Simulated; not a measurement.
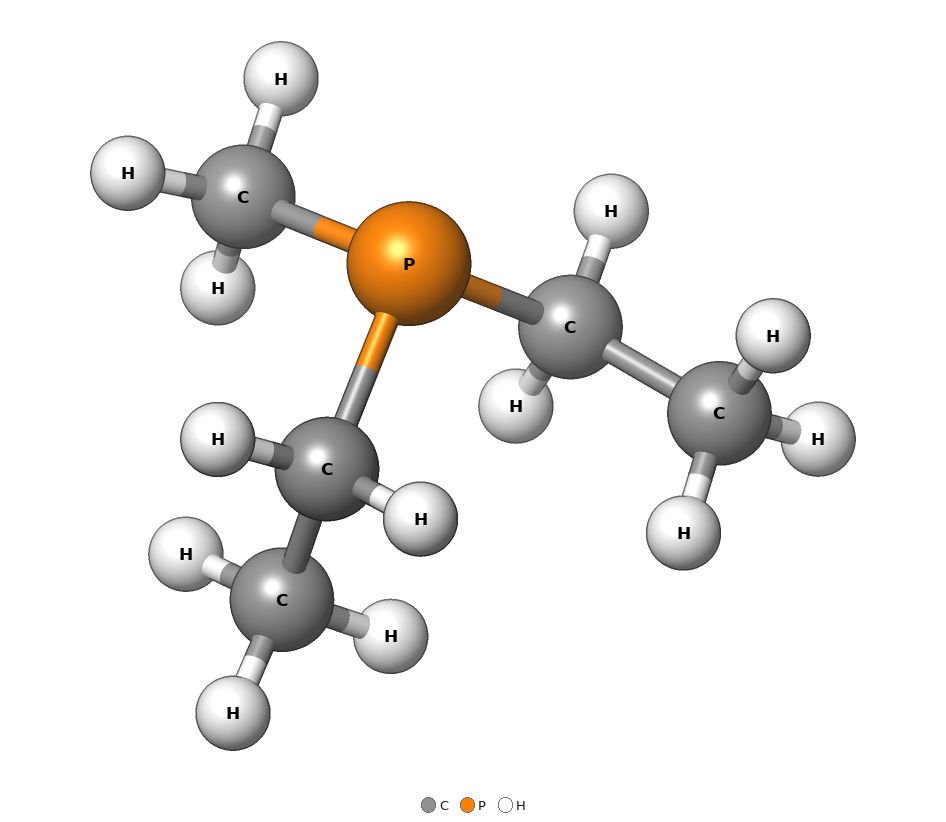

Starting geometry of the run.

Input:

```yaml
crystal:
  periodic: [false, false, false]
  atoms:
    - {symbol: C, position_ang: [0.729964, 0.232031, -1.797950]}
    - {symbol: C, position_ang: [1.402839, 0.357300, -0.441454]}
    - {symbol: P, position_ang: [0.585629, -0.411517, 1.032306]}
    - {symbol: C, position_ang: [0.372677, -2.147227, 0.460647]}
    - {symbol: C, position_ang: [-1.156087, 0.177682, 0.851915]}
    - {symbol: C, position_ang: [-1.293104, 1.676253, 1.069771]}
    - {symbol: H, position_ang: [0.595282, -0.811634, -2.089982]}
    - {symbol: H, position_ang: [1.330444, 0.711998, -2.575532]}
    - {symbol: H, position_ang: [-0.253068, 0.708269, -1.807626]}
    - {symbol: H, position_ang: [2.408313, -0.076593, -0.471561]}
    - {symbol: H, position_ang: [1.553194, 1.411404, -0.186626]}
    - {symbol: H, position_ang: [-0.174115, -2.231897, -0.481839]}
    - {symbol: H, position_ang: [-0.170920, -2.704079, 1.227045]}
    - {symbol: H, position_ang: [1.352341, -2.616588, 0.346515]}
    - {symbol: H, position_ang: [-1.564319, -0.113781, -0.121637]}
    - {symbol: H, position_ang: [-1.734487, -0.364487, 1.607318]}
    - {symbol: H, position_ang: [-0.770525, 2.243014, 0.294907]}
    - {symbol: H, position_ang: [-2.340907, 1.985570, 1.050015]}
    - {symbol: H, position_ang: [-0.873152, 1.974272, 2.033770]}
basis:
  gaussian: {orbitals: def2-SVP}
hamiltonian: {xc: {name: r2SCAN}}
md: {timestep: 1 fs, n_steps: 20, ensemble: nve, temperature: 1500, initial_velocities: maxwell_boltzmann, seed: 11}
```

It was started with:

```sh
dft run in.yaml --threads 4 --pin off --events-out ev --progress --plain --max-ram 11315MiB
```

Result (its end):

```
mean field -14673.27450898 eV, -539.2328923025 hartree, gradient 2.0e-5 eV, S^2 0.000000; 0 other end points of the search recorded, 0 dependent functions left out
the calculation of the forces begins
reference -14673.27452039 eV, -539.2328927215 hartree; 29, 29 occupied and 124, 124 virtual orbitals, 1751 factors
1751 factors; their error is unknown
mean field -14673.27450898 eV, -539.2328923025 hartree, gradient 2.9e-5 eV, S^2 0.000000; 1 other end points of the search recorded, 0 dependent functions left out
the calculation of the forces begins
reference -14673.27452039 eV, -539.2328927215 hartree; 29, 29 occupied and 124, 124 virtual orbitals, 1751 factors
md step    20: t =    20.00 fs  T =   609.7 K  F+E_penalty+E_count = -14673.27450898 eV  E_kin = 1.339680 eV  conserved = -14671.93482860 eV  (31 SCF iters)
Total energy: -14673.27452039 eV, -539.2328927215 hartree
Atom 0 at     0.370863     0.345992    -1.640036 Å, force     4.263854     0.675700    -0.563496 eV/Å
Atom 1 at     1.478562     0.203464    -0.393132 Å, force    -5.051322    -1.544552    -1.344574 eV/Å
Atom 2 at     0.612063    -0.351636     1.185696 Å, force    -0.472399    -2.637847    -1.296388 eV/Å
Atom 3 at     0.432736    -2.140650     0.393741 Å, force    -0.033862     0.183108     1.086937 eV/Å
Atom 4 at    -1.073968     0.108130     0.627770 Å, force    -0.600308     2.063921     0.826284 eV/Å
Atom 5 at    -1.201096     1.648761     0.859571 Å, force    -1.535834    -2.386948     2.863230 eV/Å
Atom 6 at     0.296107    -0.587058    -2.277370 Å, force    -0.303348     0.790736     0.929817 eV/Å
Atom 7 at     0.914715     1.092834    -2.280518 Å, force    -0.374770    -0.517226    -0.103354 eV/Å
Atom 8 at    -0.540988     0.852090    -1.380089 Å, force    -0.401551    -0.026323    -0.145881 eV/Å
Atom 9 at     2.081443    -0.639210    -0.620749 Å, force     1.575995    -0.293367    -0.352547 eV/Å
Atom 10 at     1.865133     1.106124    -0.094702 Å, force     1.871234     2.569611    -0.098137 eV/Å
Atom 11 at    -0.197426    -2.015108    -0.505672 Å, force    -0.112217    -0.242994     0.349973 eV/Å
Atom 12 at     0.015664    -2.899634     1.114371 Å, force     0.225121     0.528848    -0.675485 eV/Å
Atom 13 at     1.412299    -2.471841     0.017230 Å, force     0.110064    -0.186208     0.336398 eV/Å
Atom 14 at    -1.312399    -0.180174    -0.386444 Å, force     0.077735    -0.260496    -0.264777 eV/Å
Atom 15 at    -1.861683    -0.336912     1.170770 Å, force    -0.987734    -1.081558     1.470322 eV/Å
Atom 16 at    -0.444042     2.061417     0.316236 Å, force     2.345850     2.010018    -1.795351 eV/Å
Atom 17 at    -2.180616     2.080300     0.577092 Å, force     0.220508    -0.063347     0.297181 eV/Å
Atom 18 at    -0.916232     1.765721     1.976561 Å, force    -0.817015     0.418923    -1.520152 eV/Å
Dipole moment:    -0.093483     0.021845    -0.268343 e Å
```

Self-consistency was reached.

Time and hardware: the run behind this (19 atoms in its input) took 34 s of wall time on 4 threads of Intel Xeon 6975P-C. The host was shared, so the time is rough. The program was a development build.
